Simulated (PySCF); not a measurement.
Run report: CH$_{8}$NSSi (charge +1), excited-state calculation

CH$_{8}$NSSi, charge +1, SMILES CS[SiH2][NH3+], computed with TDA (CAM-B3LYP)/6-311G**, RKS (PySCF 2.14.0).

The geometry comes from this level: GFN2-xTB.

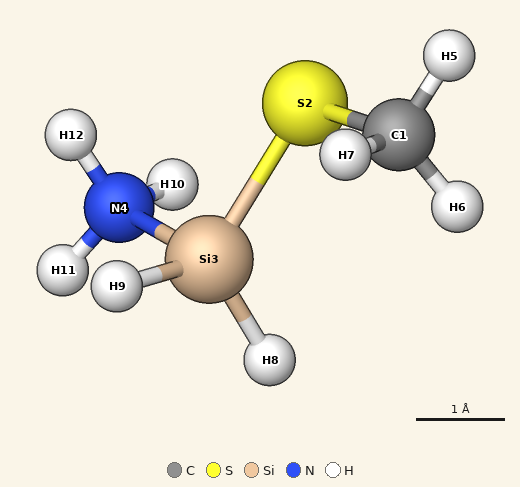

**Figure 1.** The structure (ball-and-stick view, seen at a tilt; atoms are numbered from 1 in the order of the input). Bond lengths as drawn: C–H 1.08 to 1.09 Å, C–S 1.82 Å, H–N 1.02 Å, H–Si 1.45 Å, N–Si 1.92 Å and S–Si 2.11 Å.

Input (calc.py)
```python
from pyscf import gto, dft, tdscf

system = gto.M(
    atom=[
    ('C', (-0.078490, 2.427930, 0.282360)),
    ('S', (0.781320, 0.839270, 0.517210)),
    ('Si', (-0.524400, -0.572360, -0.348680)),
    ('N', (0.550940, -2.124400, 0.004010)),
    ('H', (0.572190, 3.186140, 0.709360)),
    ('H', (-1.025460, 2.416250, 0.810040)),
    ('H', (-0.220440, 2.618100, -0.775400)),
    ('H', (-1.744210, -0.908180, 0.367250)),
    ('H', (-0.616960, -0.620310, -1.798740)),
    ('H', (0.715180, -2.237720, 1.006670)),
    ('H', (0.120160, -2.983710, -0.338640)),
    ('H', (1.470160, -2.041020, -0.435430)),
],
    charge=1,
    max_memory=1860,
    basis='6-311g**',
    verbose=3,
)

mf = dft.RKS(system, xc='cam-b3lyp')
mf.conv_tol = 1e-10
mf.grids.level = 4
mf.kernel()
if not mf.converged:
    mf = mf.newton().run(mf.mo_coeff, mf.mo_occ)

e_tot = mf.e_tot
print(f'total energy: {e_tot:.8f} hartree')

td = tdscf.TDA(mf)
td.nstates = 3
td.kernel()
td.analyze()
roots = td.e * 27.211386
osc = td.oscillator_strength()
print('state   eV      nm      f')
for i, (w, f) in enumerate(zip(roots, osc), 1):
    print('%3d %9.4f %8.1f %9.5f' % (i, w, 1239.842 / w, f))
```

Launch command:
```bash
OMP_NUM_THREADS=1 python calc.py
```

Output
```
converged SCF energy = -785.15484519001
total energy: -785.15484519 hartree
Excitation energies (eV)
[4.63335531 6.29212208 6.71684942]

** Singlet excitation energies and oscillator strengths **
state   eV      nm      f
  1    4.6334    267.6   0.00266
  2    6.2921    197.0   0.01952
  3    6.7168    184.6   0.05283
```

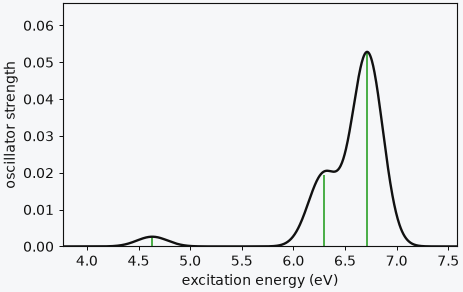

**Figure 2.** Computed excitations as sticks (degenerate states added up, dark ones marked on the axis), with a Gaussian envelope of 0.35 eV full width at half maximum, scaled to the tallest. Of the 3 states the lowest lies at 4.63 eV (f = 0.003); the strongest line is at 6.72 eV, or 185 nm (f = 0.053).

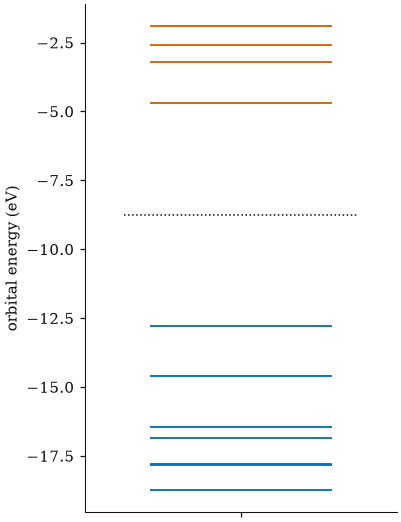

**Figure 3.** Orbital energies near the frontier; the dotted line parts filled from empty levels, and levels within 0.02 eV of each other stand side by side. Highest filled −12.80 eV, lowest empty −4.70 eV, 8.10 eV apart.

Summary

| quantity | value |
| --- | --- |
| outcome | converged |
| total energy | −785.154845 hartree |
| basis functions | 136 |
| HOMO | −12.80 eV |
| LUMO | −4.70 eV |
| lowest excitation | 4.63 eV |
| hardware | 1 thread of Arm Neoverse V1, 24 GiB of memory available, shared host |
| wall time | 9 min |
| peak memory | 1.1 GiB |

The record of the run, not the program, notes: dipole of an ion depends on the origin.
